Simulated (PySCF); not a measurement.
## Run report: C₅H₆, NMR shielding calculation

C₅H₆, SMILES C#CC1CC1, computed with GIAO PBE0/pcSseg-1 NMR shielding, non-relativistic, gas phase (PySCF 2.14.0).

The geometry comes from this level: GFN2-xTB, MD frame at 900 fs, 400 K. Figures and captions count atoms from 1; the log counts them from 0 in places.

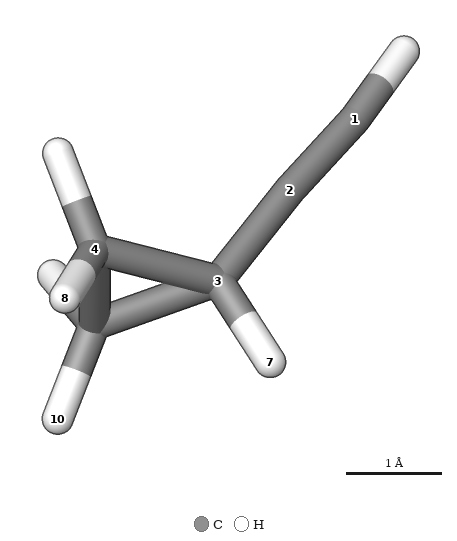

*The structure (stick view, seen at a tilt; atoms are numbered from 1 in the order of the input).*

**Input**
```
{"job": {"kind": "nmr", "xc": "PBE0", "basis": "pcSseg-1", "pop": false}, "charge": 0, "multiplicity": 1}
C      3.109403     0.380161     0.156166
C      2.441145    -0.296389    -0.600919
C      1.719572    -1.168925    -1.493065
C      0.607841    -0.703771    -2.379540
C      1.977185    -0.976746    -2.965681
H      3.646915     1.053938     0.776174
H      1.730591    -2.235058    -1.248324
H     -0.181987    -1.351809    -2.679475
H      0.298649     0.335191    -2.348023
H      1.976282    -1.780899    -3.673193
H      2.468164    -0.109168    -3.325866
```

The first line tells a small driver script what to run in PySCF; the rest is the geometry in Å.

Launched with:
```bash
OMP_NUM_THREADS=1 python <driver script> task.json out
```

**Output**
```
coarse grid: 9152 points
cycle   1  E = -193.7013252697  dE =  7.148e-01  |g| = 3.482e-01  |ddm| = 3.091e+00
cycle   2  E = -193.7087937698  dE = -7.469e-03  |g| = 3.149e-01  |ddm| = 7.227e-01
cycle   3  E = -193.7338941100  dE = -2.510e-02  |g| = 4.054e-02  |ddm| = 3.067e-01
cycle   4  E = -193.7340179767  dE = -1.239e-04  |g| = 3.287e-02  |ddm| = 5.566e-02
cycle   5  E = -193.7342634230  dE = -2.454e-04  |g| = 9.838e-03  |ddm| = 2.723e-02
cycle   6  E = -193.7342858717  dE = -2.245e-05  |g| = 2.391e-03  |ddm| = 9.079e-03
cycle   7  E = -193.7342874427  dE = -1.571e-06  |g| = 1.946e-04  |ddm| = 2.407e-03
final grid: 88272 points
cycle   8  E = -193.7664063149  dE = -2.802e-05  |g| = 6.270e-03  |ddm| = 3.952e-02
cycle   9  E = -193.7664030352  dE =  3.280e-06  |g| = 7.334e-03  |ddm| = 1.193e-02
cycle  10  E = -193.7664159964  dE = -1.296e-05  |g| = 1.805e-03  |ddm| = 6.319e-03
cycle  11  E = -193.7664167951  dE = -7.987e-07  |g| = 3.361e-04  |ddm| = 1.394e-03
cycle  12  E = -193.7664168208  dE = -2.567e-08  |g| = 9.646e-05  |ddm| = 3.462e-04
cycle  13  E = -193.7664168232  dE = -2.380e-09  |g| = 1.258e-05  |ddm| = 1.141e-04
cycle  14  E = -193.7664168232  dE = -3.314e-11  |g| = 3.612e-06  |ddm| = 1.515e-05
```

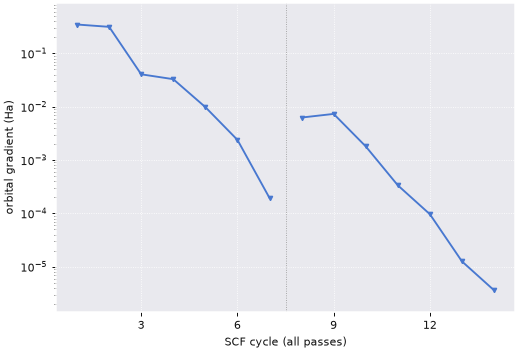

*Convergence of the self-consistent field: orbital gradient against the SCF cycle. The dotted line marks the change from a coarse to the final integration grid.*

The first 7 cycles use a coarse grid, the final grid takes over at cycle 8, and the field converges after 14 cycles in all.

```
converged SCF energy = -193.7664168232

GIAO shielding tensors (ppm)
atom      isotropic    diamagn.    paramagn.     s11        s22        s33       span
  0 C      113.613     260.017    -146.404     35.418     44.527    260.892    225.474
  1 C       95.117     253.639    -158.522     -8.942     -0.542    294.833    303.775
  2 C      182.106     241.829     -59.723    156.052    169.533    220.734     64.681
  3 C      178.627     241.869     -63.242    146.875    177.311    211.696     64.821
  4 C      181.478     261.100     -79.622    143.664    181.350    219.420     75.756
  5 H       30.007      33.393      -3.386     24.552     24.735     40.735     16.183
  6 H       29.905      27.021       2.884     22.491     27.324     39.899     17.409
  7 H       31.533      29.756       1.777     25.780     27.018     41.802     16.022
  8 H       30.983      29.544       1.439     25.604     27.897     39.448     13.844
  9 H       31.480      29.907       1.572     25.504     27.046     41.889     16.385
 10 H       31.855      31.335       0.520     26.359     28.599     40.608     14.249
```

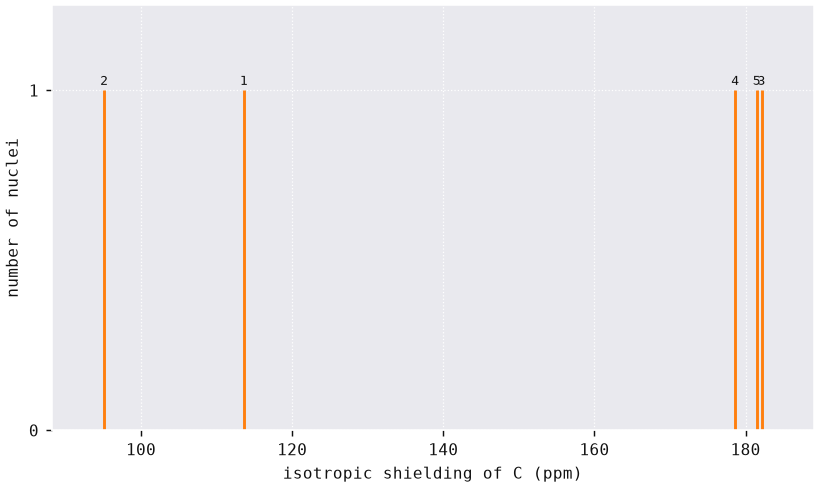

*Isotropic shieldings of the carbon nuclei in this fixed geometry, labelled by atom number; shielding grows to the right, so chemical shift grows to the left.*

The least shielded is C2 (95.1 ppm), the most shielded C3 (182.1 ppm).

**Summary**

```csv
quantity,value
outcome,converged
total energy,−193.766417 hartree
HOMO,−7.36 eV
LUMO,0.77 eV
dipole moment,1.03 D
"isotropic shielding, C",95.1 to 182.1 ppm
"isotropic shielding, H",29.9 to 31.9 ppm
hardware,"1 CPU thread, shared host"
wall time,6.8 s
peak memory,0.53 GiB
```

Hardware used: one thread of AMD EPYC 7B13. The machine was shared with other jobs.
